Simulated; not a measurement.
CH2AlF: single-point calculation

The run: single-point calculation of CH2AlF. Method and program: HF/def2-SVP, RHF.

The geometry was optimised with PBE0/def2-SVP.

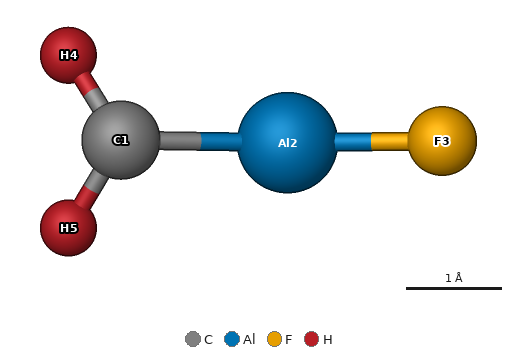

*The structure (ball-and-stick view, seen on its broad side; atoms are numbered from 1 in the order of the input). Sticks mark near contacts.*

Bond lengths as drawn: Al–C 1.82 Å, Al–F 1.66 Å and C–H 1.10 Å.

Input:
```yaml
crystal:
  periodic: [false, false, false]
  atoms:
    - symbol: C
      position_ang: [-0.555238, 1.735644, -0.979599]
    - symbol: Al
      position_ang: [-0.522712, -0.078542, -1.099732]
    - symbol: F
      position_ang: [0.128309, -1.525400, -1.580933]
    - symbol: H
      position_ang: [-1.397224, 2.214812, -1.503779]
    - symbol: H
      position_ang: [-0.441334, 2.128887, 0.043043]
basis:
  gaussian:
    orbitals: def2-SVP
hamiltonian:
  xc: hf
```

Run on 1 thread of Arm Neoverse V1, 24 GiB of memory available, shared host.

Command:
```bash
dft run molecule.yaml --threads 1 --pin off --max-ram 3480MiB --events-out events.jsonl --progress --plain --runs-dir runs
```

Log:
```
Functional definition: HF
  name "HF"
  exchange = exact_x
  correlation = 0
539 factors; integrals over basis functions are off by at most 9.1e-4 eV
mean field evaluation 1: about -10341.4044 eV, gradient 3.7e1 eV
mean field evaluation 2: about -10341.4092 eV, gradient 3.7e1 eV
mean field evaluation 4: about -10344.8237 eV, gradient 2.3e0 eV
mean field evaluation 8: about -10344.8880 eV, gradient 2.9e-1 eV
mean field evaluation 16: about -10338.0378 eV, gradient 2.7e1 eV
mean field -10344.88947530 eV, -380.1676761993 hartree, gradient 7.9e-5 eV, S^2 0.000000; 0 other end points of the search recorded, 0 dependent functions left out
reference -10344.88947530 eV, -380.1676761993 hartree; 15, 15 occupied and 41, 41 virtual orbitals, 539 factors
Total energy: -10344.88947530 eV, -380.1676761993 hartree
```

Summary:

```csv
quantity,value
outcome,converged
total energy,−380.167676 hartree
basis functions,56
SCF solution under orbital rotations,stable
peak memory,0.082 GiB
```

The run behind this (5 atoms in its input) took 0.36 s of wall time on one thread of Arm Neoverse V1. The machine was shared, so the time is rough. The program was a development build.
